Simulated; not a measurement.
```sh
dft run in.yaml --threads 2 --pin off --events-out ev --progress --plain --max-ram 4352MiB
```

```yaml
crystal:
  periodic: [false, false, false]
  atoms:
    - {symbol: Al, position_ang: [-1.383732, 0.471944, -0.856395]}
    - {symbol: Al, position_ang: [0.588302, 0.667568, 0.793661]}
    - {symbol: S, position_ang: [1.187085, -1.858288, 0.853291]}
    - {symbol: H, position_ang: [0.202770, -2.406194, 1.588852]}
    - {symbol: H, position_ang: [-2.876600, 0.924826, -0.409129]}
    - {symbol: H, position_ang: [2.135422, 0.853327, 0.336641]}
    - {symbol: H, position_ang: [2.030187, -1.803965, 1.899559]}
basis:
  gaussian: {orbitals: def2-TZVPP}
hamiltonian: {xc: {name: B3LYP}, dispersion: d4}
```

What structure does this define?

It has 7 atoms: 2 aluminium, 4 hydrogen and 1 sulfur (Al2H4S). The point group is C1. Coordination: 1 Al bent; 1 Al trigonal pyramidal; 1 S trigonal pyramidal.

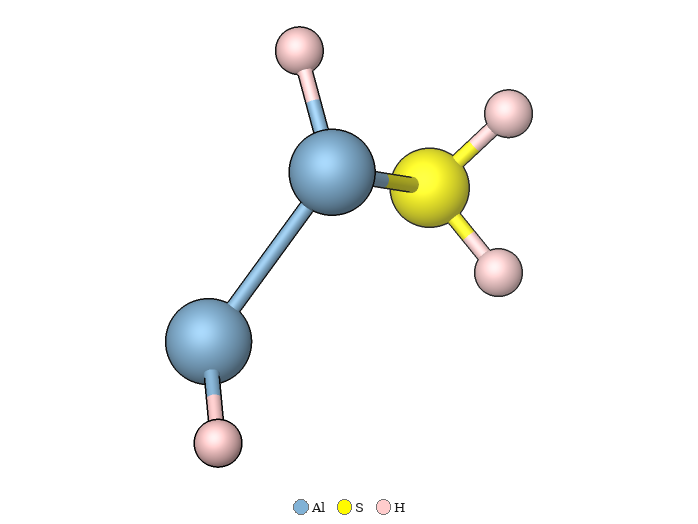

Time and hardware: the B3LYP-D4/def2-TZVPP run behind this (7 atoms in its input) needed 2.7 s (wall time) on 2 threads of Intel Xeon Platinum 8175M. The host was shared, and the program was a development build.
